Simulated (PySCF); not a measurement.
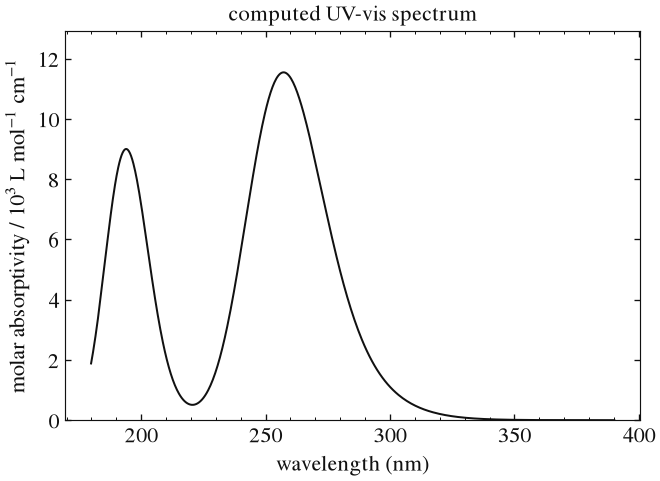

Computed absorption of C₆H₅NO₃, SMILES O=COc1cc[n+]([O-])cc1. Vertical TDDFT excitations, CAM-B3LYP/def2-SVPD in PySCF, at a GFN2-xTB geometry (no frequency check), gas phase. Only the first 8 singlet excitations are included; each is broadened by a Gaussian of 1/e half-width 0.40 eV.

> Where is the maximum of the broadened curve, and how high is it?

At about 4.8 eV (257 nm), with ε near 12000 L mol⁻¹ cm⁻¹.

> List the transitions behind the spectrum.

```tsv
state	E (eV)	λ (nm)	f	main character
S1	4.38	283	0.020	HOMO → LUMO+1 (91 %)
S2	4.48	277	0.000	HOMO−1 → LUMO (96 %)
S3	4.83	257	0.279	HOMO → LUMO (94 %)
S4	5.59	222	0.000	HOMO−1 → LUMO+1 (99 %)
S5	5.88	211	0.002	HOMO−3 → LUMO+2 (91 %)
S6	6.17	201	0.000	HOMO → LUMO+2 (89 %)
S7	6.36	195	0.000	HOMO → LUMO+3 (70 %)
S8	6.39	194	0.222	HOMO−2 → LUMO (86 %)
```

Known limits of this run: the tight-binding geometry is rougher than a DFT one and adds to the error; one conformer of a flexible molecule; core orbitals are frozen in the response.

The TDDFT CAM-B3LYP/def2-SVPD run behind this (15 atoms in its input) took 2.1 min (wall time) on one thread of Arm Neoverse N1, with a peak memory of 1.2 GiB. The host was shared with other jobs.
